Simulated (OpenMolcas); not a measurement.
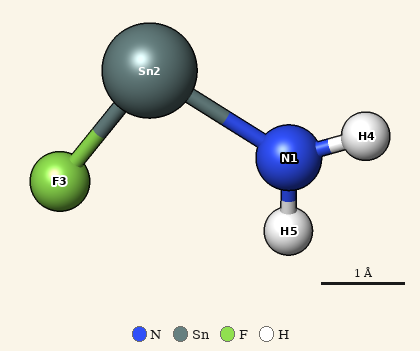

Figure 1. The structure as given in the input (ball-and-stick view, seen at a tilt; atoms are numbered from 1 in the order of the input). Sticks mark near contacts. Bond lengths as drawn: F–Sn 1.95 Å, H–N 1.01 Å and N–Sn 2.00 Å.

Excited-state calculation of SnNH2F (part 1 of 3)

SnNH2F, computed with MC-PDFT (ftPBE)/ANO-RCC-VTZP, DKH2 (OpenMolcas 26.06).

The geometry comes from this level: PBE0-D4/def2-TZVP.

What the program printed
```
--- Start Module: gateway ---

                                              &GATEWAY

                       available to each process: 1.9 GB of memory, 1 thread

++    Symmetry information:
      ---------------------

                    Character Table for C1

                             E
                    a        1  x, y, xy, Rz, z, xz, Ry, yz, Rx, I
--

++    Basis set information:
      ----------------------

      Basis set label: N.ANO-RCC...4S3P2D1F.

      Electronic valence basis set:
      ------------------
      Associated Effective Charge   7.000000 au
      Associated Actual Charge      7.000000 au
      Nuclear Model: Point charge

      Shell  nPrim  nBasis  Cartesian Spherical Contaminant
         s      14       4        X
         p       9       3        X
         d       4       2                 X
         f       3       1                 X

      Basis set label: SN.ANO-RCC...7S6P4D2F1G.

      Electronic valence basis set:
      ------------------
      Associated Effective Charge  50.000000 au
      Associated Actual Charge     50.000000 au
      Nuclear Model: Point charge

      Shell  nPrim  nBasis  Cartesian Spherical Contaminant
         s      22       7        X
         p      19       6        X
         d      13       4                 X
         f       5       2                 X
         g       3       1                 X

      Basis set label: F.ANO-RCC...4S3P2D1F.

      Electronic valence basis set:
      ------------------
      Associated Effective Charge   9.000000 au
      Associated Actual Charge      9.000000 au
      Nuclear Model: Point charge

      Shell  nPrim  nBasis  Cartesian Spherical Contaminant
         s      14       4        X
         p       9       3        X
         d       4       2                 X
         f       3       1                 X

      Basis set label: H.ANO-RCC...3S2P1D.

      Electronic valence basis set:
      ------------------
      Associated Effective Charge   1.000000 au
      Associated Actual Charge      1.000000 au
      Nuclear Model: Point charge

      Shell  nPrim  nBasis  Cartesian Spherical Contaminant
         s       8       3        X
         p       4       2        X
         d       3       1                 X
--

++    Molecular structure info:
      -------------------------

                    ************************************************
                    **** Cartesian Coordinates / bohr, angstrom ****
                    ************************************************

     Center  Label                x              y              z                     x              y              z
        1      N1              -0.572398       0.936359      -0.743229             -0.302900       0.495500      -0.393300
        2      SN2              0.640428      -0.101478       2.689458              0.338900      -0.053700       1.423200
        3      F3               1.827176      -3.355965       1.425420              0.966900      -1.775900       0.754300
        4      H4              -1.411247       2.587602      -1.188827             -0.746800       1.369300      -0.629100
        5      H5              -0.389662      -0.205791      -2.261246             -0.206200      -0.108900      -1.196600

                    ***************************************
                    *    InterNuclear Distances / bohr    *
                    ***************************************

               1 N1            2 SN2           3 F3            4 H4            5 H5
    1 N1       0.000000
    2 SN2      3.785683        0.000000
    3 F3       5.374481        3.687525        0.000000
    4 H4       1.904948        5.146030        7.255871        0.000000
    5 H5       1.908475        5.057810        5.331930        3.161766        0.000000

                    *******************************************
                    *    InterNuclear Distances / angstrom    *
                    *******************************************

               1 N1            2 SN2           3 F3            4 H4            5 H5
    1 N1       0.000000
    2 SN2      2.003297        0.000000
    3 F3       2.844053        1.951354        0.000000
    4 H4       1.008055        2.723162        3.839641        0.000000
    5 H5       1.009921        2.676478        2.821536        1.673135        0.000000

                    **************************************
                    *    Valence Bond Angles / degree    *
                    **************************************
                          Atom centers                 Phi
                      4 H4       1 N1       5 H5       112.02
--

            Nuclear Potential Energy            256.39772696 au

--- Stop Module: gateway /rc=_RC_ALL_IS_WELL_ ---
--- Module gateway spent 17 seconds ---

--- Start Module: seward ---

                                              &SEWARD

                       available to each process: 1.9 GB of memory, 1 thread

               SEWARD will generate:
                  Multipole Moment integrals up to order  2
                  Kinetic Energy integrals
                  Nuclear Attraction integrals (point charge)
                  One-Electron Hamiltonian integrals
                  Velocity integrals
                  Relativistic Douglas-Kroll-Hess integrals:
                    - Parametrization         : EXP
                    - DKH order of Hamiltonian: 2
                    - DKH order of Properties : 0
                         - multipole moment operators
                         - electric potential operators
                         - contact operators
                  Orbital angular momentum around (  0.6563  -0.3900   2.1667 )
                  Velocity quadrupole around (  0.6563  -0.3900   2.1667 )
                  Atomic mean-field integrals
                  RI decomposed two-electron repulsion integrals stored Cholesky style
                   - acCD auxiliary basis
                   - CD Threshold:   1.00E-04

                   Integrals are discarded if absolute value <: 1.00E-14
                   Integral cutoff threshold is set to       <: 1.00E-16

            Nuclear Potential Energy            256.39772696 au

      Basis set specifications :
      Symmetry species         a
      Basis functions          156

--- Stop Module: seward /rc=_RC_ALL_IS_WELL_ ---
--- Module seward spent 21 seconds ---

--- Start Module: rasscf ---

                                              &RASSCF

                       available to each process: 1.9 GB of memory, 1 thread

      Header of the ONEINT file:
      --------------------------

      OrdInt status: non-squared

      Cartesian coordinates in angstrom:
      -----------------------------------------------------
      No.  Label        X            Y            Z
      -----------------------------------------------------
       1   N1        -0.30290000   0.49550000  -0.39330000
       2   SN2        0.33890000  -0.05370000   1.42320000
       3   F3         0.96690000  -1.77590000   0.75430000
       4   H4        -0.74680000   1.36930000  -0.62910000
       5   H5        -0.20620000  -0.10890000  -1.19660000
      -----------------------------------------------------
      Nuclear repulsion energy =  256.39772696

++    Wave function specifications:
      -----------------------------

      Number of closed shell electrons          66
      Number of electrons in active shells       2
      Max number of holes in RAS1 space          0
      Max nr of electrons in RAS3 space          0
      Number of inactive orbitals               33
      Number of active orbitals                  2
      Number of secondary orbitals             121
      Spin quantum number                      0.0
      State symmetry                             1
--

++    Orbital specifications:
      -----------------------

      Symmetry species                           1
                                                 a
      Frozen orbitals                            0
      Inactive orbitals                         33
      Active orbitals                            2
      RAS1 orbitals                              0
      RAS2 orbitals                              2
      RAS3 orbitals                              0
      Secondary orbitals                       121
      Deleted orbitals                           0
      Number of basis functions                156
--

++    CI expansion specifications:
      ----------------------------

      Number of CSFs                             3
      Number of spin combinations                3
      Number of determinants                     4
      Number of root(s) required                 3
      Root chosen for geometry opt.              3
      CI roots used                              1     2     3
      weights                                0.333 0.333 0.333
      highest root included in the CI            3
      max. size of the explicit Hamiltonian      3
--

++    Optimization specifications:
      ----------------------------

      RASSCF algorithm: LK RI/DF
      Maximum number of macro iterations       200
      Maximum number of SX iterations          100
      Threshold for RASSCF energy            1.000E-08
      Threshold for max MO rotation          1.000E-01
      Threshold for max BLB element          1.000E-04
      Level shift parameter                  5.000E-01
      Make Quasi-Newton update
--

      The MO-coefficients are taken from the file:
      step2.RasOrb
      Title: RASSCF average (pseudo-natural) orbitals

      Total molecular charge    0.00

      ************************************************************************************************************************
      *                                            Wave function control section                                             *
      ************************************************************************************************************************

                                         RASSCF iterations: Energy and convergence statistics
                                         ----------------------------------------------------

          iter iter root      energy       change     param      element    value   shift minimum  type update hh:mm:ss
 Nr of preliminary CI iterations:   1
      Total energies have been shifted. Add                -6000.00 au
        1   1    3    0  -327.57296285    0.00E+00   2.69E-06   27  60 1  2.24E-06   0.30   0.00    SX    NO    0:00:03
        2   1    2    0  -327.57296285   -2.36E-10  -1.14E-06   33  40 1  7.99E-07   0.30   0.00    SX    NO    0:00:02
        3   1    2    0  -327.57296285    1.64E-11  -9.89E-07   33  34 1 -5.70E-07   0.30   0.00    SX    NO    0:00:02
        4   1    2    0  -327.57296285   -6.37E-12  -7.48E-07   33  34 1 -4.33E-07   0.30   0.00    SX    NO    0:00:02
      Convergence after  4 iterations
        5   1    2    0  -327.57296285   -1.82E-12  -7.48E-07   33  34 1 -3.70E-07   0.30   0.00    SX    NO    0:00:01

 =======================================================================

           Do_Rotate.txt is found in scratch directory.
           Following properties are for XMS intermediate states.

 =======================================================================

      ************************************************************************************************************************
                                                      Wave function printout:
                       occupation of active orbitals, and spin coupling of open shells (u,d: Spin up or down)
      ************************************************************************************************************************

      Note: transformation to natural orbitals
      has been made, which may change the order of the CSFs.

      printout of CI-coefficients larger than  0.05 for root  1
      energy=   -6327.756881
      conf/sym  11     Coeff  Weight
             1  20   0.99979 0.99957

      printout of CI-coefficients larger than  0.05 for root  2
      energy=   -6327.569093
      conf/sym  11     Coeff  Weight
             2  ud   0.99957 0.99915

      printout of CI-coefficients larger than  0.05 for root  3
      energy=   -6327.392914
      conf/sym  11     Coeff  Weight
             3  02   0.99979 0.99957

      Natural orbitals and occupation numbers for root  1
      sym 1:   2.000000   0.000000

      Natural orbitals and occupation numbers for root  2
      sym 1:   1.000000   1.000000

      Natural orbitals and occupation numbers for root  3
      sym 1:   0.000000   2.000000

      ************************************************************************************************************************
      *                                                    Final results                                                     *
      ************************************************************************************************************************

++    Final optimization conditions:
      ------------------------------

      Average CI energy                           -6327.57296285
      RASSCF energy for state  3                  -6327.39291438
      Super-CI energy                                -0.00000000
      RASSCF energy change                           -0.00000000
      Max change in MO coefficients              -6.061E-07
      Max non-diagonal density matrix element    -7.479E-07
      Maximum BLB matrix element                 -3.698E-07
      (orbital pair  33,  34 in symmetry   1)
      Norm of electronic gradient            1.774E-01
--

      Final state energy(ies):
      ------------------------

::    RASSCF root number  1 Total energy:  -6327.75688088
::    RASSCF root number  2 Total energy:  -6327.56909330
::    RASSCF root number  3 Total energy:  -6327.39291438
      Von Neumann Entropy (Root   1) = -0.00000

      Mulliken population analysis for root number:  1
      -----------------------------------------------

++    Molecular charges:
      ------------------

      Mulliken charges per centre
      ---------------------------

                N1      SN2     F3      H4      H5
      Total    7.5523 48.9887  9.6457  0.9244  0.8888

      N-E     -0.5523  1.0113 -0.6457  0.0756  0.1112

      Total electronic charge=   68.000000

      Total            charge=   -0.000000
--

      Expectation values of various properties for root number:  1
      -----------------------------------------------------------

++    Molecular properties:
      ---------------------

      Charge (e):
                      =   -0.0000
      Dipole Moment (debye):
      Origin of the operator (angstrom)=    0.3473   -0.2064    1.1466
                   X= -1.1922E+00               Y=  2.5854E+00               Z= -1.4138E-01           Total=  2.8505E+00
      Quadrupole Moment (debye*angstrom):
      Origin of the operator (angstrom)=    0.3473   -0.2064    1.1466
                  XX= -3.4825E+01              XY=  2.0135E+00              XZ=  7.5248E-01              YY= -3.9800E+01
                  YZ= -2.5407E+00              ZZ= -3.5874E+01
      In traceless form (debye*angstrom)
                  XX=  3.0113E+00              XY=  3.0202E+00              XZ=  1.1287E+00              YY= -4.4501E+00
                  YZ= -3.8111E+00              ZZ=  1.4388E+00
--

      LoProp population analysis for root number:  1
      -----------------------------------------------

++    LoProp analysis:
      ----------------

++    Static properties:
      ------------------

      LoProp Charges per center

                   N1       SN2      F3       H4       H5
      Nuclear      7.0000  50.0000   9.0000   1.0000   1.0000
      Electronic  -7.7911 -49.0059  -9.6644  -0.7701  -0.7686

      Total       -0.7911   0.9941  -0.6644   0.2299   0.2314
--

      Natural Bond Order analysis for root number:  1
```

Run time: the OpenMolcas run behind this (5 atoms in its input) needed 87 s (wall time) on one thread of Intel Xeon Platinum 8259CL (Skylake/Cascade Lake). Command: `pymolcas step3.inp > step3.log`. The host was shared, so the time is rough.
